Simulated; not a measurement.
**Lattice dynamics of GaSb (model cell, started as NiAs type)**

Wanted: vibrations and spectra of GaSb (model cell, started as NiAs type); the cell is already relaxed. After the zone centre comes a 2×2×1 q mesh on a 12×12×6 k mesh.

Program: an electronic-structure code. Level of theory: DFT r2SCAN, scalar-relativistic, plane waves, PAW; PAW set soft_1. Results are calculated unless marked as measured.

The structure was built from a prototype and need not be the compound's stable phase.

## (1) Starting point

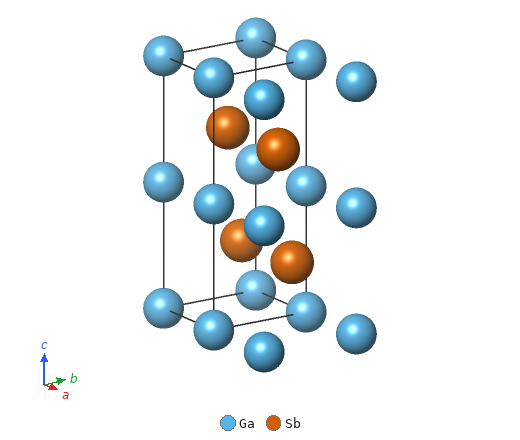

The cell as given, slightly off an axis (gallium blue, antimony orange). 2×1×1 cells are drawn. Some periodic images of atoms are drawn too.

## (2) Zone-centre response

The cell comes from relaxations at this level that are not shown. The zone centre comes first: it holds the modes that light can see, as far as symmetry allows. No field response is asked, since the mesh shows no gap.

File input.yaml:

```yaml
crystal:
  lattice:
    - [3.9636075947, -2.9062e-06, 0.0]
    - [-1.9818012805, 3.4325863207, 0.0]
    - [0.0, 0.0, 7.009069616]
  atoms:
    - { symbol: Ga, position: [0.0, 0.0, 0.0] }
    - { symbol: Ga, position: [0.0, 0.0, 0.5] }
    - { symbol: Sb, position: [0.3333333333, 0.6666666667, 0.25] }
    - { symbol: Sb, position: [0.6666666667, 0.3333333333, 0.75] }
kpoints:
  mp_grid: { grid: [12, 12, 6] }
hamiltonian:
  xc: r2scan
  pseudopotentials: { kind: paw, paw: { folder: soft_1 } }
scf:
  occupations: { method: methfessel_paxton, width: 0.2 }
output:
  eigenvalues: true
phonons:
  method: dfpt
```

Started as:

```
dft run input.yaml --threads 4 --pin off --max-ram 10240MiB --backend cpu --events-out ev --progress --plain --runs-dir out
```

Numbers of over 12 decimals in the logs are rounded to 6 here.

Output:

```text
Engine: dft, aarch64-unknown-linux-gnu
Pseudopotentials: kind: paw
Pseudopotential: Ga, paw, valence charge 13, recommended cutoff 500 eV (meta_gga), soft_1/Ga.paw
Pseudopotential: Sb, paw, valence charge 15, recommended cutoff 500 eV (meta_gga), soft_1/Sb.paw
Functional definition: r2SCAN
  parameter k0 = 0.174
  parameter k1 = 0.065
  parameter a1 = 4.9479
  exchange = r2scan_x(k0 = k0, k1 = k1, a1 = a1)
  correlation = r2scan_c
Crystal: 4 atoms, lattice volume = 95.361 Å³
Basis set: ecut = 500 eV, 2419 PW (Γ), exchange–correlation on 150×150×270 points (125 copies of the dense FFT grid, shifted against one another)
Bands: 34, of which v1, the nominal top of the filled ones, is band 28 counted from 1 (27 counted from 0)
Symmetry: 24 space group operations
k-points: 242 of 864 (irreducible under 2 space group operations, time reversal used)
Non-local potential: Ga, projectors of the file, l = 0: 2, l = 1: 2, l = 2: 3, l = 3: 1
Non-local potential: Sb, projectors of the file, l = 0: 2, l = 1: 2, l = 2: 2, l = 3: 1
PAW form: soft (Blöchl's): semilocal exchange-correlation on the pseudo side does not see the compensation charge
PAW frozen core: Ga, regenerated for the run's functional (the file was generated under x = pbe(κ = 0.804, μ = 0.219515), c = pbe(β = 0.066725))
PAW frozen core: Sb, regenerated for the run's functional (the file was generated under x = pbe(κ = 0.804, μ = 0.219515), c = pbe(β = 0.066725))
PAW one-centre angular grid: Ga, 590 points (default); XC on 160 Gauss nodes
PAW one-centre angular grid: Sb, 590 points (default); XC on 160 Gauss nodes
Initial density: superposition of atomic densities (chi_scale 0.1, normalization cell, long waves kept (reshape's long-wave potential 0.00 eV rms))
Initial wavefunctions: pseudopotential atomic-orbital guess
Functional: x = r2scan, c = r2scan; τ floored in thin density (d = 2e-4 eV/Å³)
iter 1 solved again at ethr=9.70e-4 eV; its pass at ethr=3.10e-3 eV (dr2=5.43e-1 eV) is discarded
SCF iter   1: F=—  HF=-20578.540919 eV  |F-HF|=—  |Δ(HF+E_count)|=         —  Δρ=3.04e-2  dr2=5.47e-1  dr2_τ=2.98e-3  ethr=9.70e-4  ⟨swp⟩=1.0  Hψ=42960  notcnv=0
preconditioner: auto → Kerker (q_TF=auto, 2.497 Å⁻¹)  [metal: Δε(μ)=0.023 eV  Ē_g=14.558 eV  σ=0.200 eV  W_gap=0.10  n_scr=22 (ndim 8)  ℏωp=22.8 eV  f_vac=0.000  D(μ)=2.16/eV (n_scr^D=10)]
SCF iter   2: F=—  HF=-20578.580795 eV  |F-HF|=—  |Δ(HF+E_count)|=   3.99e-2  S|Δr|=    0.00e0  Δρ=1.74e-2  dr2=1.86e-1  dr2_τ=1.39e-3  ethr=9.70e-4  ⟨swp⟩=3.0  Hψ=13832  notcnv=0
SCF iter   3: F=—  HF=-20578.592760 eV  |F-HF|=—  |Δ(HF+E_count)|=   1.20e-2  S|Δr|=    0.00e0  Δρ=5.62e-3  dr2=2.88e-2  dr2_τ=2.60e-4  ethr=3.33e-4  ⟨swp⟩=2.0  Hψ=14014  notcnv=0
SCF iter   4: F=—  HF=-20578.577200 eV  |F-HF|=—  |Δ(HF+E_count)|=   1.56e-2  S|Δr|=    0.00e0  Δρ=1.89e-3  dr2=4.43e-3  dr2_τ=2.42e-5  ethr=5.14e-5  ⟨swp⟩=2.0  Hψ=12569  notcnv=0
SCF iter   5: F=—  HF=-20578.578817 eV  |F-HF|=—  |Δ(HF+E_count)|=   1.62e-3  S|Δr|=    0.00e0  Δρ=6.66e-4  dr2=8.27e-4  dr2_τ=5.11e-6  ethr=7.91e-6  ⟨swp⟩=2.0  Hψ=12600  notcnv=0
SCF iter   6: F=—  HF=-20578.578908 eV  |F-HF|=—  |Δ(HF+E_count)|=   9.07e-5  S|Δr|=    0.00e0  Δρ=2.47e-4  dr2=7.98e-5  dr2_τ=4.54e-7  ethr=1.48e-6  ⟨swp⟩=3.0  Hψ=12679  notcnv=0
SCF iter   7: F=—  HF=-20578.578940 eV  |F-HF|=—  |Δ(HF+E_count)|=   3.22e-5  S|Δr|=    0.00e0  Δρ=6.81e-5  dr2=5.90e-6  dr2_τ=4.00e-8  ethr=1.43e-7  ⟨swp⟩=2.0  Hψ=12581  notcnv=0
SCF iter   8: F=—  HF=-20578.578943 eV  |F-HF|=—  |Δ(HF+E_count)|=   3.08e-6  S|Δr|=    0.00e0  Δρ=1.22e-5  dr2=1.23e-7  dr2_τ=1.55e-9  ethr=1.05e-8  ⟨swp⟩=2.0  Hψ=14533  notcnv=0
SCF iter   9: F=—  HF=-20578.578942 eV  |F-HF|=—  |Δ(HF+E_count)|=   1.28e-6  S|Δr|=    0.00e0  Δρ=3.06e-6  dr2=1.11e-8  dr2_τ=4.56e-11  ethr=2.19e-10  ⟨swp⟩=2.0  Hψ=12683  notcnv=0
SCF iter  10: F=—  HF=-20578.578942 eV  |F-HF|=—  |Δ(HF+E_count)|=   7.68e-9  S|Δr|=    0.00e0  Δρ=6.89e-7  dr2=2.67e-10  dr2_τ=1.43e-11  ethr=1.98e-11  ⟨swp⟩=2.0  Hψ=11877  notcnv=0
SCF iter  11: F=—  HF=-20578.578942 eV  |F-HF|=—  |Δ(HF+E_count)|=  5.82e-11  S|Δr|=    0.00e0  Δρ=1.41e-7  dr2=2.43e-11  dr2_τ=1.37e-13  ethr=1.00e-12  ⟨swp⟩=2.8  Hψ=15866  notcnv=0
SCF iter  12: F=-20578.578942 eV  HF=-20578.578942 eV  |F-HF|=3.64e-12  |Δ(HF+E_count)|=  2.18e-11  S|Δr|=    0.00e0  Δρ=6.34e-8  dr2=5.40e-12  dr2_τ=2.00e-14  ethr=1.00e-12  ⟨swp⟩=6.2  Hψ=35921  notcnv=0
SCF 1 converged in 12 iterations: F = -20578.578942 eV  dr2 = 5.40e-12
  greatest PAW one-centre occupation: 0.995 electrons in one spin orbital (limit 2), on the Sb atom at site 3 (counted from 0), in its partial waves of l = 2
DFPT response loops at Γ: preconditioner auto → Kerker (q_TF=auto, 2.497 Å⁻¹) (partly filled bands, converged f_vac=0.000); β = 1.00, the filter's whole step (`scf.mixing.beta` (0.50) is not read by the response loops under this deck's `scf.mixing.preconditioner`; to damp them name `kerker` or `kerker_dos`, under which they read `scf.mixing.beta`, and type it under 1.00, their step now; both keys bind the ground state too); Broyden in place of MSR1
SCF converged after 12 iterations
Stability not checked: this state was not tested for a lower state beside it, because cold or Methfessel-Paxton smearing, or corrected tetrahedra, fill the levels in a way that the test cannot read (fill_not_monotonic; see scf.lower_state_search)
Free energy (F): -20578.578942 eV
Harris-Foulkes:  -20578.578942 eV  (|F-HF|=3.64e-12)
Internal energy: -20578.577524 eV  (E = F + TS)
E sigma→0 (E₀):  -20578.578587 eV
Entropy (-TS):   -0.001417 eV (-0.354 meV/atom)
Fermi energy:    9.980544 eV
Step filling:    the computed levels leave a gap of 0.0261 eV = 0.1 smearing widths at the electron count; against every level under it full and every level over it empty, smearing changes F+E_penalty+E_count by +0.018 meV and its σ→0 estimate by +0.372 meV
--- Per-component energies (eV) ---
  E_band       = -419.072372
  E_kinetic    = 545.178998
  E_local      = -5725.146157  (includes V_loc(G=0)·N_el)
  E_nonlocal   = 592.277090
  E_hartree    = 3011.839493
  E_xc         = -295.735968
  E_vxc        = -305.348087  (∫ρ·V_xc dr)
  E_paw        = -13138.383085  (= ΣΔE_a)
  E_vpaw       = -1567.245316  (= ΣTr[D̂ρ^β])
  E_aug_tail   = 0.000156  (compensation charges beyond the density's cutoff)
  E_vtau       = 17.532000  (kinetic-family band-sum trace: ∫τ·v_τ [+ j·A + Jᵃ·Aᵃ] dr)
  E_ewald      = -5568.314035
  E_core_change = -0.294017  (= ΣΔE_core)
  E_smearing   = -0.001417  (= −TS)
  E_closure    = -0.000000  (closes the sum)
  Σ components = -20578.578942   (vs F -20578.578942, Δ=0.00e0)
--- Band table (eV; the first three rows and the last of 242) ---
  k-point 0: bands = [... 24 lower, 9.8160, 10.2491, 10.2491, 10.9224, 10.9224, 13.5255, 14.0742, 14.0742, ... 2 higher]
  k-point 1: bands = [... 24 lower, 10.2964, 10.2964, 10.8849, 10.8849, 10.9307, 13.3808, 14.0326, 14.0326, ... 2 higher]
  k-point 2: bands = [... 24 lower, 10.4263, 10.4263, 10.7723, 10.7723, 11.8491, 13.0078, 14.0091, 14.0091, ... 2 higher]
  k-point 241: bands = [... 24 lower, 6.2593, 6.2593, 8.4479, 8.4479, 10.9924, 10.9924, 12.8545, 12.8545, ... 2 higher]
--- Phonons (Γ-DFPT): 4 representative perturbations + reference, on 242 of 864 k-points (Σ response iterations 31) ---
  k mesh reduced under 2 symmetry operations, with k and −k counted as one. Each operation leaves every solved perturbation unchanged. A smaller set is not considered because the functional reads the kinetic-energy density
  ASR residual: 1.189e-4 → 0.000e0 eV/Å²; symmetrization residual: 1.718e-4 eV/Å²
  ASR residual per site (eV/Å²): 1.19e-4 1.19e-4 3.32e-5 3.32e-5
  Γ frequencies (cm⁻¹): 0.00 0.00 0.00 76.45 76.45 88.87 88.87 98.59 105.46 117.77 117.77 126.56
  non-analytic LO–TO correction: not included (Born effective charges unavailable; polar crystals: no LO–TO splitting at Γ)
```

Run time: 6.8 min. Hardware: 4 threads of Arm Neoverse V2, shared host; peak memory 4.1 GiB; 27 min of CPU time.

In the SCF lines HF is the Harris–Foulkes energy and dr2 the Hartree energy of the density residual, in eV; the loop may stop once dr2 is under the threshold and the program's other checks hold. Hψ counts applications of the Hamiltonian.

This step gave:

```
volume per atom                                         : 23.84 Å³
gap on the k-mesh                                       : 0 eV
sum-rule residual before enforcement                    : 1.19e-4 eV/Å²
point group                                             : 6/mmm
highest optical mode at the zone centre (no LO-TO term) : 126.6 cm⁻¹
lowest optical zone-centre mode                         : 76.45 cm⁻¹
```

Patterns of degenerate modes are one choice out of their space. Modes at Γ, with each element's share of the kinetic energy:

```tsv
mode	frequency (cm⁻¹)	symmetry	Ga %	Sb %
1	0.0	acoustic	36	64
2	0.0	acoustic	36	64
3	0.0	acoustic	36	64
4	76.5	E2g	0	100
5	76.5	E2g	0	100
6	88.9	E2u	100	0
7	88.9	E2u	100	0
8	98.6	A2u	64	36
9	105.5	B1g	0	100
10	117.8	E1u	64	36
11	117.8	E1u	64	36
12	126.6	B2u	100	0
```

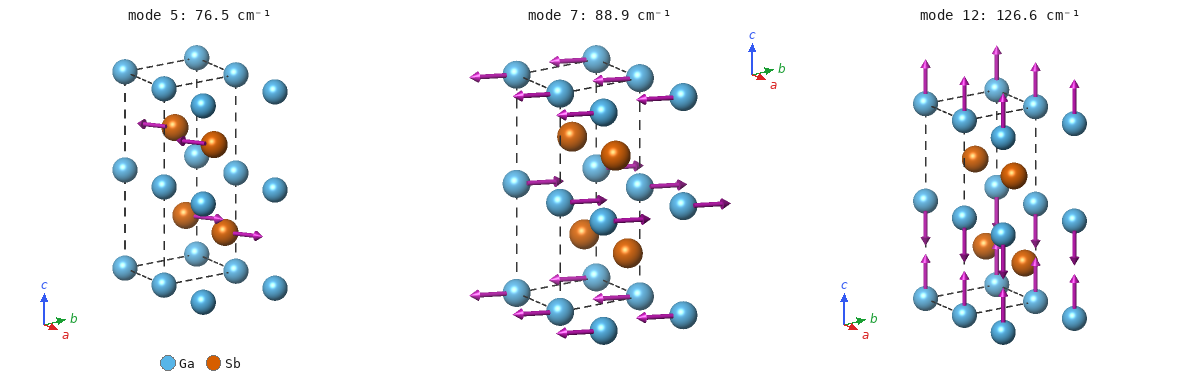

Displacement patterns of modes 5, 7 and 12 at Γ; arrows are exaggerated. 2×1×1 cells are drawn. Some periodic images of atoms are drawn too.

Before it was imposed, the acoustic sum rule was missed by 1.2e-4 eV/Å². Small misses are needed for a sound result but don't prove that mesh and cutoff are converged. The lowest optical mode is real, 76.5 cm⁻¹.

## (3) Phonons on a q mesh

The mesh has a single point along some directions, so zone-edge points there are not solved. Linear response on a 2×2×1 q mesh gives force constants as far as a supercell of that size would.

input.yaml: that of step 2 with these lines changed.

```diff
@@ -21 +21,9 @@
   method: dfpt
+  qmesh: [2, 2, 1]
+  temperatures: { t_max: 1000, t_step: 50 }
+  qpath:
+    path:
+      - [[0.0, 0.0, 0.0], [0.5, 0.0, 0.0], [0.33333333, 0.33333333, 0.0], [0.0, 0.0, 0.0], [0.0, 0.0, 0.5], [0.5, 0.0, 0.5], [0.33333333, 0.33333333, 0.5], [0.0, 0.0, 0.5]]
+      - [[0.5, 0.0, 0.5], [0.5, 0.0, 0.0]]
+      - [[0.33333333, 0.33333333, 0.5], [0.33333333, 0.33333333, 0.0]]
+    npoints: 10
```

Output:

```text
[...]
Crystal: 4 atoms, lattice volume = 95.361 Å³
Basis set: ecut = 500 eV, 2419 PW (Γ), exchange–correlation on 150×150×270 points (125 copies of the dense FFT grid, shifted against one another)
Bands: 34, of which v1, the nominal top of the filled ones, is band 28 counted from 1 (27 counted from 0)
[... 1 set-up line as in the run before ...]
k-points: 242 of 864 (irreducible under 2 space group operations, time reversal used)
[...]
SCF iter  12: F=-20578.578942 eV  HF=-20578.578942 eV  |F-HF|=3.64e-12  |Δ(HF+E_count)|=  2.18e-11  S|Δr|=    0.00e0  Δρ=6.34e-8  dr2=5.40e-12  dr2_τ=2.00e-14  ethr=1.00e-12  ⟨swp⟩=6.2  Hψ=35921  notcnv=0
SCF 1 converged in 12 iterations: F = -20578.578942 eV  dr2 = 5.40e-12
[...]
phonons: the bands overlap, so this run is a metal and interpolates without the dipole-dipole term. If the crystal is really an insulator or semiconductor, its LO-TO splitting is missing
[...]
NSCF: frozen V_eff on 76 k-points
WARN: eigensolver did not converge in 3 slots of this pass, the one above among them; of largest residual over every band (k=1): 1 band(s) unlocked (lowest unlocked band 33, counted from 0; max residual 2.41e-5 eV among the unlocked bands, 2.41e-5 eV over every band); of lowest unlocked band (k=1): band 33
[...]
SCF converged after 12 iterations
[...]
Free energy (F): -20578.578942 eV
[...]
Internal energy: -20578.577524 eV  (E = F + TS)
E sigma→0 (E₀):  -20578.578587 eV
Entropy (-TS):   -0.001417 eV (-0.354 meV/atom)
Fermi energy:    9.980544 eV
[...]
--- Band table (eV; the first three rows and the last of 242) ---
  k-point 0: bands = [... 24 lower, 9.8160, 10.2491, 10.2491, 10.9224, 10.9224, 13.5255, 14.0742, 14.0742, ... 2 higher]
  k-point 1: bands = [... 24 lower, 10.2964, 10.2964, 10.8849, 10.8849, 10.9307, 13.3808, 14.0326, 14.0326, ... 2 higher]
  k-point 2: bands = [... 24 lower, 10.4263, 10.4263, 10.7723, 10.7723, 11.8491, 13.0078, 14.0091, 14.0091, ... 2 higher]
  k-point 241: bands = [... 24 lower, 6.2593, 6.2593, 8.4479, 8.4479, 10.9924, 10.9924, 12.8545, 12.8545, ... 2 higher]
[...]
ASR residual: 1.189e-4 → 0.000e0 eV/Å²; symmetrization residual: 1.718e-4 eV/Å²
  ASR residual per site (eV/Å²): 1.19e-4 1.19e-4 3.32e-5 3.32e-5
[...]
--- Phonons (arbitrary-q DFPT): 2 irreducible q on the 2×2×1 mesh ---
  q = [0.0000, 0.0000, 0.0000] (star 1, of the zone-centre solve; hermiticity 5.36e-5, symmetrization 5.23e-5): -0.00 0.00 0.00 76.45 76.45 88.87 88.87 98.59 105.46 117.77 117.77 126.56
  q = [0.0000, -0.5000, 0.0000] (star 3, 6 solved perturbations in 1878 linear systems a pass and spin channel, the states on 436 of 864 k-point pairs; hermiticity 3.39e-5, symmetrization 3.31e-8): 31.62 41.06 58.89 77.02 83.49 90.87 107.33 112.61 128.12 134.11 138.83 148.90
  sum rule: each row above includes the acoustic sum rule's correction from the zone centre's row sums; it moved no ω² by more than (0.68 cm⁻¹)²
  mesh force constants: q→R imaginary residual 2.00e-17; ASR residual 1.189e-4 → 0.000e0 eV/Å²; symmetrization residual 7.550e-15 eV/Å²
  interpolated dispersion: 93 rows × 12 modes
  density of states and harmonic sums: on the 18×18×9 q-mesh, interpolated from the force constants of a 2×2×1 supercell (no non-analytic term)
  largest difference from the sums on the solved wave vectors: F 1.75e-1 eV, S 2.40e-4 and C_V 6.45e-5 eV/K
  zero-point energy: 0.069424 eV/cell   skipped modes (ω ≤ 0): 3   left out of the sums: 8.57e-5 of the cell's modes: C_V's classical limit lies that fraction below 3 k_B per atom; for a crystal, a wire or a layer, F and S can be off by more, and a phonons.interpolated_qmesh denser along its periods is the remedy for the sampling
```

Run time: 20 min. Hardware: 4 threads; peak memory 5.2 GiB; 80 min of CPU time.

Numbers from this step:

```
lowest mode on the q mesh (acoustic modes at Γ apart)         : 31.62 cm⁻¹
highest frequency at a solved wavevector (no LO-TO term at Γ) : 148.9 cm⁻¹
```

Frequencies (cm⁻¹) solved at each irreducible wavevector; negative means imaginary. Frequencies by wavevector, by row:

```tsv
q in reciprocal lattice units	star	mode 1	mode 2	mode 3	mode 4	mode 10	mode 11	mode 12
0 0 0	1	0	0	0	76.5	117.8	117.8	126.6
0 -0.5 0	3	31.6	41.1	58.9	77	134.1	138.8	148.9
```

Symmetry leaves 2 wavevectors to solve. The lowest mode among them, the acoustic zeros apart, lies at q = (0, -0.5, 0) and is real, 31.6 cm⁻¹.

## (4) Isotope substitution, element Ga, natural mass 69.723 amu

An isotope changes the mass and not the force constants, so no new electronic calculation is needed; the shifts show which modes move this element.

The same force constants with the mass of Ga changed from 69.723 to 70.925 u (phonopy, no LO-TO term). Both lists are sorted by frequency; levels can cross, so a row need not hold one and the same mode. Modes under 3 cm⁻¹ are left out. Isotope shifts, by row:

```tsv
q	rank	natural mass (cm⁻¹)	changed mass (cm⁻¹)
0 0 0	4	76.45	76.45
0 0 0	5	76.45	76.45
0 0 0	6	88.87	88.11
0 0 0	7	88.87	88.11
0 0 0	8	98.59	98.05
0 0 0	9	105.5	105.5
0 0 0	10	117.8	117.1
0 0 0	11	117.8	117.1
0 0 0	12	126.6	125.5
0 -0.5 0	1	31.62	31.49
0 -0.5 0	2	41.06	40.86
0 -0.5 0	3	58.89	58.65
0 -0.5 0	4	77.02	77.02
0 -0.5 0	5	83.49	83.49
0 -0.5 0	6	90.87	90.15
0 -0.5 0	7	107.3	106.4
0 -0.5 0	8	112.6	112.6
0 -0.5 0	9	128.1	127.6
0 -0.5 0	10	134.1	133
0 -0.5 0	11	138.8	138.3
0 -0.5 0	12	148.9	148.2
```

A mode of this element alone would shift by -0.85 %. The highest zone-centre frequency without the field goes from 126.6 to 125.5 cm⁻¹ (-0.9 %). The product of the frequency ratios over all optical modes at Γ is 0.959; the product rule, (m/m′)^(3k/2) (M′/M)^(3/2) with k = 2 such atoms and M the mass of the cell, gives 0.959.

## (5) Isotope substitution, element Sb, natural mass 121.76 amu

The same for Sb, from 121.76 to 122.90 u.

The same force constants with the mass of Sb changed from 121.760 to 122.904 u (phonopy, no LO-TO term). Both lists are sorted by frequency; levels can cross, so a row need not hold one and the same mode. Modes under 3 cm⁻¹ are left out. Isotope shifts, by row:

```tsv
q	rank	natural mass (cm⁻¹)	changed mass (cm⁻¹)
0 0 0	4	76.45	76.09
0 0 0	5	76.45	76.09
0 0 0	6	88.87	88.87
0 0 0	7	88.87	88.87
0 0 0	8	98.59	98.42
0 0 0	9	105.5	105
0 0 0	10	117.8	117.6
0 0 0	11	117.8	117.6
0 0 0	12	126.6	126.6
0 -0.5 0	1	31.62	31.55
0 -0.5 0	2	41.06	40.98
0 -0.5 0	3	58.89	58.74
0 -0.5 0	4	77.02	76.66
0 -0.5 0	5	83.49	83.1
0 -0.5 0	6	90.87	90.84
0 -0.5 0	7	107.3	107.3
0 -0.5 0	8	112.6	112.1
0 -0.5 0	9	128.1	127.8
0 -0.5 0	10	134.1	134.1
0 -0.5 0	11	138.8	138.5
0 -0.5 0	12	148.9	148.6
```

A mode of this element alone would shift by -0.47 %. The highest zone-centre frequency without the field goes from 126.6 to 126.6 cm⁻¹ (+0.0 %). The product of the frequency ratios over all optical modes at Γ is 0.981; the product rule, (m/m′)^(3k/2) (M′/M)^(3/2) with k = 2 such atoms and M the mass of the cell, gives 0.981.

## (6) Summary of results

```
space group (within 0.01 Å)                             : P6_3/mmc
volume per atom                                         : 23.8 Å³
electronic character                                    : no gap on this mesh
highest optical mode at the zone centre (no LO-TO term) : 127 cm⁻¹
lowest optical zone-centre mode                         : 76.5 cm⁻¹
lowest mode on the q mesh (acoustic modes at Γ apart)   : 31.6 cm⁻¹
imaginary modes on the 2×2×1 q mesh                     : none
```

In words: The structure is a minimum as far as tested: no mode is imaginary at the 2 irreducible wavevectors of the 2×2×1 mesh, and the softest away from the acoustic zeros lies at 32 cm⁻¹. The optical modes at Γ span 76 to 127 cm⁻¹. The highest mode in this list at Γ, 126.6 cm⁻¹, is mostly motion of Ga (100 % of the kinetic energy). The q mesh is too sparse to interpolate, so only the solved wavevectors are given. With no gap, or one that is small against the smearing, the frequencies hang on the k mesh and the smearing, most of all near Kohn anomalies. Spin-orbit coupling is left out, which can matter for the heavy elements here. A phonon run warned that its eigensolver left some bands unconverged in a pass. The starting cell was built on a prototype and not taken from a measurement, so the phase need not exist. These are harmonic frequencies at zero temperature: anharmonic shifts, linewidths and thermal expansion are left out.

[Logs are printed without paths, hosts, clocks, repeated set-up lines and the standing remarks that a program may print on its own settings, such as how far it seeks lower states.]

[Hosts, paths, dates, database ids (printed as entryN), source tags and the programs' standing remarks are cut or masked in the printed files.]
